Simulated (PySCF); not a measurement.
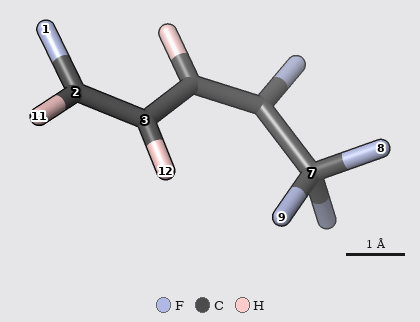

Figure 1. The input geometry (stick view, seen at a tilt; atoms are numbered from 1 in the order of the input). Bond lengths as drawn: C–C 1.33 to 1.51 Å, C–F 1.33 to 1.35 Å and C–H 1.08 Å.

**Run report: C5H3F5, spin–spin coupling calculation**

C5H3F5, computed with KT3/aug-cc-pVDZ indirect spin-spin coupling, non-relativistic, IEF-PCM tetrahydrofuran (PySCF 2.14.0).

The geometry comes from this level: GFN2-xTB. It belongs to a series of runs on one base structure; here: solvent tetrahydrofuran; KT3/aug-cc-pVDZ. Figures and captions count atoms from 1; the log counts them from 0 in places.

### Input
```
{"job": {"kind": "j", "xc": "KT3", "basis": "aug-cc-pVDZ", "solvent": "tetrahydrofuran"}, "charge": 0, "multiplicity": 1}
F      2.986260     1.004161    -0.758700
C      2.485600    -0.177536    -0.397444
C      1.192759    -0.357542    -0.127437
C      0.237637     0.717029    -0.207391
C     -1.073289     0.669859     0.032993
F     -1.808229     1.792163    -0.096542
C     -1.962403    -0.477145     0.452740
F     -2.930358    -0.704369    -0.445904
F     -1.305762    -1.633596     0.604966
F     -2.570016    -0.227074     1.620946
H      3.243079    -0.945593    -0.354027
H      0.871893    -1.344582     0.156629
H      0.628442     1.684711    -0.498558
```

The first line tells a small driver script what to run in PySCF; the rest is the geometry in Å.

Hardware: 1 CPU thread, shared host.

Run as:
```bash
OMP_NUM_THREADS=1 python <driver script> task.json out
```

### What the program printed
```
coarse grid: 12720 points
cycle   1  E = -700.2847785725  dE =  1.656e+00  |g| = 1.220e+00  |ddm| = 1.673e+01
cycle   2  E = -699.5669404384  dE =  7.178e-01  |g| = 2.394e+00  |ddm| = 7.680e+00
cycle   3  E = -700.5269315826  dE = -9.600e-01  |g| = 2.089e-01  |ddm| = 6.078e+00
cycle   4  E = -700.5317378251  dE = -4.806e-03  |g| = 1.617e-01  |ddm| = 1.295e+00
cycle   5  E = -700.5390930897  dE = -7.355e-03  |g| = 3.855e-02  |ddm| = 5.231e-01
cycle   6  E = -700.5394760422  dE = -3.830e-04  |g| = 1.048e-02  |ddm| = 2.021e-01
cycle   7  E = -700.5394940510  dE = -1.801e-05  |g| = 3.428e-03  |ddm| = 2.752e-02
cycle   8  E = -700.5394959631  dE = -1.912e-06  |g| = 7.700e-04  |ddm| = 8.841e-03
final grid: 130176 points
cycle   9  E = -700.5774199451  dE = -9.958e-05  |g| = 3.696e-02  |ddm| = 1.694e+00
cycle  10  E = -700.5768510728  dE =  5.689e-04  |g| = 6.852e-02  |ddm| = 1.572e-01
cycle  11  E = -700.5776302733  dE = -7.792e-04  |g| = 5.975e-03  |ddm| = 1.212e-01
cycle  12  E = -700.5776385673  dE = -8.294e-06  |g| = 1.178e-03  |ddm| = 1.793e-02
cycle  13  E = -700.5776389109  dE = -3.435e-07  |g| = 2.685e-04  |ddm| = 5.943e-03
cycle  14  E = -700.5776389235  dE = -1.262e-08  |g| = 1.532e-04  |ddm| = 1.024e-03
cycle  15  E = -700.5776389289  dE = -5.407e-09  |g| = 3.452e-05  |ddm| = 5.136e-04
cycle  16  E = -700.5776389291  dE = -2.569e-10  |g| = 1.436e-05  |ddm| = 1.229e-04
```

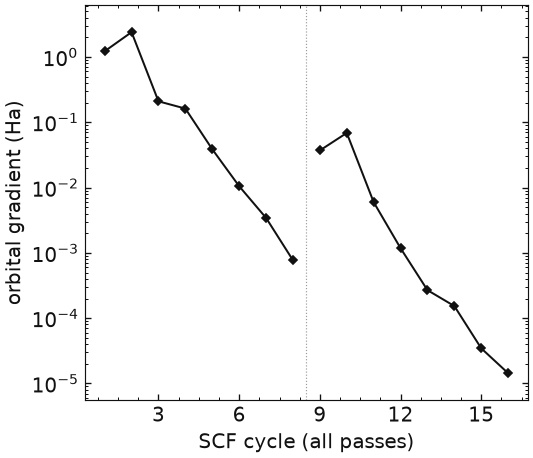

Figure 2. Convergence of the self-consistent field: orbital gradient against the SCF cycle. The dotted line marks the change from a coarse to the final integration grid. The first 8 cycles use a coarse grid, the final grid takes over at cycle 9, and the field converges after 16 cycles in all.

```
converged SCF energy = -700.5776389291

Indirect spin-spin couplings (Hz)
  i      j    bonds     total        FC       PSO       DSO        SD
  0 F    1 C    1   -233.705  -215.028   -15.190     0.813    -4.300
  0 F    2 C    2      2.881    16.025   -21.430    -0.212     8.497
  0 F    3 C    3      0.030     3.911    -1.324     0.126    -2.683
  0 F    4 C    4      9.573     5.012    -2.267    -0.098     6.927
  0 F    5 F    5     38.379     4.689     8.732    -0.349    25.306
  0 F    6 C    5     -1.075    -1.144     0.011    -0.089     0.147
  0 F    7 F    6      1.075     3.485     0.463    -0.576    -2.297
  0 F    8 F    6      0.985     2.327    -1.618    -0.478     0.754
  0 F    9 F    6      1.063     3.479     0.466    -0.577    -2.306
  0 F   10 H    2     65.680    67.359     2.272    -1.685    -2.267
  0 F   11 H    3     27.199    33.189    -4.585    -2.123     0.719
  0 F   12 H    4      0.602     0.897    -1.443     1.406    -0.259
  1 C    5 F    4     17.036     4.805     3.322    -0.193     9.102
  1 C    7 F    5      2.344     3.183     0.062    -0.162    -0.739
  1 C    8 F    5      4.499     4.545    -0.229    -0.024     0.207
  1 C    9 F    5      2.327     3.171     0.062    -0.163    -0.743
  1 C   10 H    1    210.337   209.870    -0.544     1.011         -
  1 C   11 H    2      9.665    10.987    -1.100    -0.222         -
  1 C   12 H    3      4.632     4.921    -0.355     0.066         -
  2 C    5 F    3      2.566     6.161    -1.095    -0.241    -2.259
  2 C    7 F    4     -2.658    -2.938     0.149    -0.111     0.243
  2 C    8 F    4     13.272    13.652    -0.625     0.329    -0.084
  2 C    9 F    4     -2.647    -2.929     0.149    -0.111     0.244
  2 C   10 H    2     13.052    14.100    -0.617    -0.431         -
  2 C   11 H    1    179.106   177.965     0.033     1.109         -
  2 C   12 H    2     -2.032    -1.485    -0.434    -0.113         -
  3 C    5 F    2     29.401    35.729   -15.534    -0.054     9.260
  3 C    7 F    3      5.400     6.032     1.462    -0.193    -1.900
  3 C    8 F    3     -2.472    -2.575    -0.671     0.121     0.653
  3 C    9 F    3      5.394     6.020     1.466    -0.194    -1.898
  3 C   10 H    3      8.455     8.704     0.183    -0.433         -
  3 C   11 H    2     -0.849    -0.256    -0.468    -0.125         -
  3 C   12 H    1    169.679   168.583    -0.062     1.158         -
  4 C    5 F    1   -224.472  -221.917    -1.821     1.198    -1.932
  4 C    7 F    2     20.400    18.777    -0.713     0.244     2.092
  4 C    8 F    2     34.983    36.286    -1.260     0.251    -0.295
  4 C    9 F    2     20.406    18.786    -0.713     0.244     2.089
  4 C   10 H    4     -1.661    -1.763     0.344    -0.242         -
  4 C   11 H    3      2.885     2.993    -0.308     0.199         -
  4 C   12 H    2     -6.707    -5.344    -1.339    -0.024         -
  5 F    6 C    2     33.125    35.014    -2.063     0.377    -0.204
  5 F    7 F    3    -18.263    -8.745   -10.225     0.245     0.463
  5 F    8 F    3      9.514     1.147    -5.517    -1.430    15.315
  5 F    9 F    3    -18.150    -8.606   -10.275     0.247     0.484
  5 F   10 H    5     -0.553    -0.673     1.413    -1.002    -0.290
  5 F   11 H    4     -1.712     0.225    -0.567    -1.136    -0.234
  5 F   12 H    3     11.799    15.939    -3.604     0.500    -1.036
  6 C    7 F    1   -264.204  -241.758   -29.375     1.586     5.343
  6 C    8 F    1   -245.267  -224.284   -28.174     1.604     5.586
  6 C    9 F    1   -264.296  -241.866   -29.366     1.586     5.350
  6 C   10 H    5      0.796     0.829     0.086    -0.120         -
  6 C   12 H    3     10.075    10.127     0.178    -0.230         -
  7 F    8 F    2     89.068    74.477   -32.563    -0.024    47.178
  7 F    9 F    2     90.132    81.880   -39.093    -0.062    47.406
  7 F   10 H    6     -2.661    -2.108     0.483    -0.689    -0.347
  7 F   11 H    5      0.779     0.867     0.399    -0.471    -0.016
  7 F   12 H    4      1.617     1.742     1.011    -1.155     0.019
  8 F    9 F    2     88.893    74.123   -32.416    -0.024    47.211
  8 F   10 H    6      0.204     0.222     0.062    -0.142     0.062
  8 F   11 H    5      1.576     2.037    -3.678     2.731     0.486
  8 F   12 H    4     -1.754    -1.058     0.688    -1.254    -0.131
  9 F   10 H    6     -2.657    -2.104     0.484    -0.691    -0.346
  9 F   11 H    5      0.773     0.862     0.399    -0.472    -0.016
  9 F   12 H    4      1.638     1.764     1.012    -1.155     0.017
 10 H   11 H    3      4.148     4.278     0.116    -0.246         -
 10 H   12 H    4     -1.785    -1.121     1.178    -1.842         -
 11 H   12 H    3     10.697    11.719     1.576    -2.598         -
```

### Summary

| quantity | value |
| --- | --- |
| outcome | converged |
| total energy | −700.577639 hartree |
| HOMO | −6.02 eV |
| LUMO | −2.31 eV |
| dipole moment | 3.00 D |
| wall time | 32 s |
| peak memory | 0.9 GiB |

Settings chosen away from the usual ones: solvent tetrahydrofuran; KT3/aug-cc-pVDZ.

Hardware used: one thread of Intel Xeon 6975P-C. The machine was shared with other jobs.
